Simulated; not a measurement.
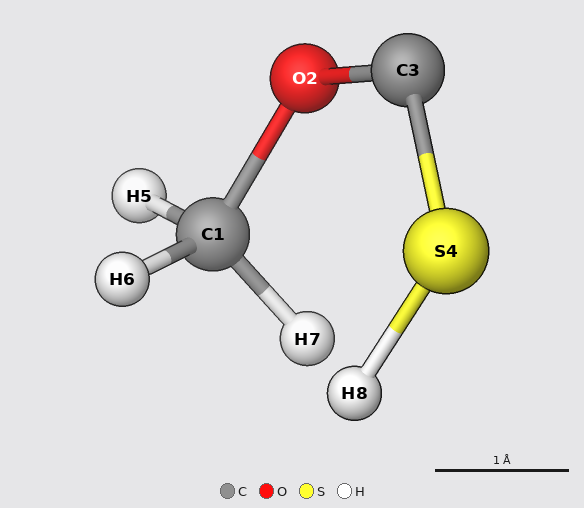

Atoms carry their numbers in the input. The geometry was computed by an optimisation with PBE0-D4/def2-TZVP. No frequency run is at hand to confirm it as a minimum.

What are the angles O2–C1–H5, O2–C1–H6, H5–C1–H6, H6–C1–H7, C1–O2–C3, O2–C3–S4, C3–S4–H8?

| angle | degrees |
| --- | --- |
| O2–C1–H5 | 105.7 |
| O2–C1–H6 | 110.2 |
| H5–C1–H6 | 110.0 |
| H6–C1–H7 | 110.5 |
| C1–O2–C3 | 124.7 |
| O2–C3–S4 | 121.6 |
| C3–S4–H8 | 110.0 |

A run of the PBE0-D4/def2-TZVP calculation behind this (8 atoms in its input) needed 25 s on 2 threads of Arm Neoverse V2. The host was shared with other jobs. The program was a development build.
